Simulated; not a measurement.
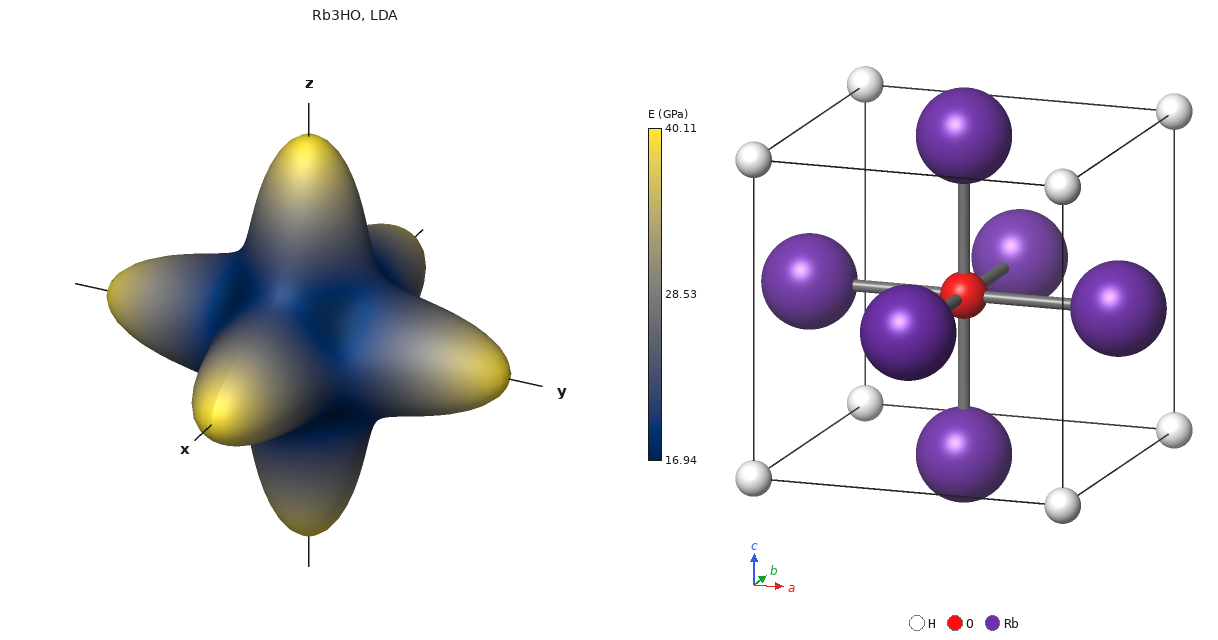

The plot gives the computed Young's modulus as a surface whose radius and colour give its value in each direction for Rb₃HO, space group Pm-3m (No. 221) (cell built by us, not taken from a database). The cell is drawn beside the plot.

The given structure:
```xyz
5
Lattice="5.3936 0.0000 0.0000 0.0000 5.3936 0.0000 0.0000 0.0000 5.3936" Properties=species:S:1:pos:R:3 pbc="T T T"
H     0.0000    0.0000    0.0000
O     2.6968    2.6968    2.6968
Rb    2.6968    2.6968    0.0000
Rb    2.6968    0.0000    2.6968
Rb    0.0000    2.6968    2.6968
```

How it was computed, with an electronic-structure code: elastic stress-strain coefficients at zero temperature from small strains of the given cell, Voigt order xx yy zz yz xz xy, Cartesian axes of the cell vectors; plane waves with PAW datasets, Γ-centred k mesh. Level: LDA, no spin polarisation.

wave cutoff 420 eV; k mesh 6×6×6; occupations fixed; ions relaxed; strain amplitude 0.002.

### Between which limits does E lie over all directions?

Over all directions E runs from 16.9 to 40.1 GPa, a ratio of 2.4.

### What is E along the Cartesian axes and along their diagonal?

E is 40.1 GPa along x, y and z alike, and 16.9 GPa along the body diagonal x + y + z.

Time and hardware: the LDA elastic-constant run behind this (5 atoms in its input) took 74 s on one thread (processor not recorded). The command was `dft run input.yaml --threads 1 --pin off --max-ram 1228MiB --backend cpu --events-out ev --progress --plain --runs-dir out`. The program was a development build.
